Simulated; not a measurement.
# Transmission over the surface Brillouin zone: Σ5(210) grain boundary in fcc Al with C (interstitial)

Electrons pass Σ5(210) grain boundary in fcc Al with C (interstitial) along the stacking direction (PBE). Each point is one wave vector in the plane, which is kept on the way through; one spin is counted, at the Fermi level. The mesh has 18 × 18 points. The cell repeats in the plane, so there is one such atom to every 18 Å².

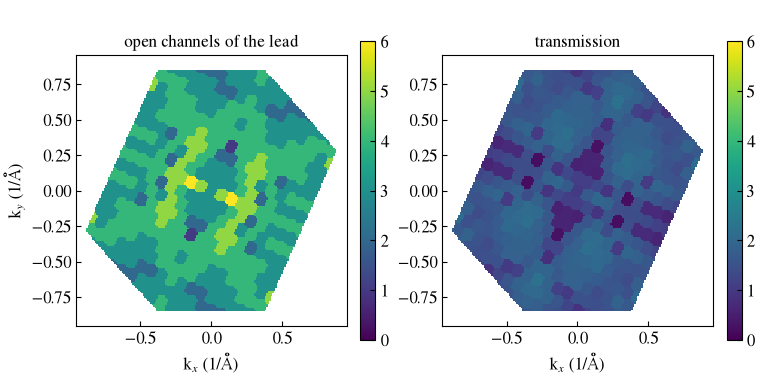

Averaged over the zone the lead offers 3.53 channels a cell and 1.5 pass, 44 %.

Unless a measurement is named, the values are calculated.

Run time: 5.8 min on 4 threads of Arm Neoverse V1, shared host (SCF and transmission, PBE, Al47C, 48 atoms, k-mesh 7×7×1, cutoff 420 eV).
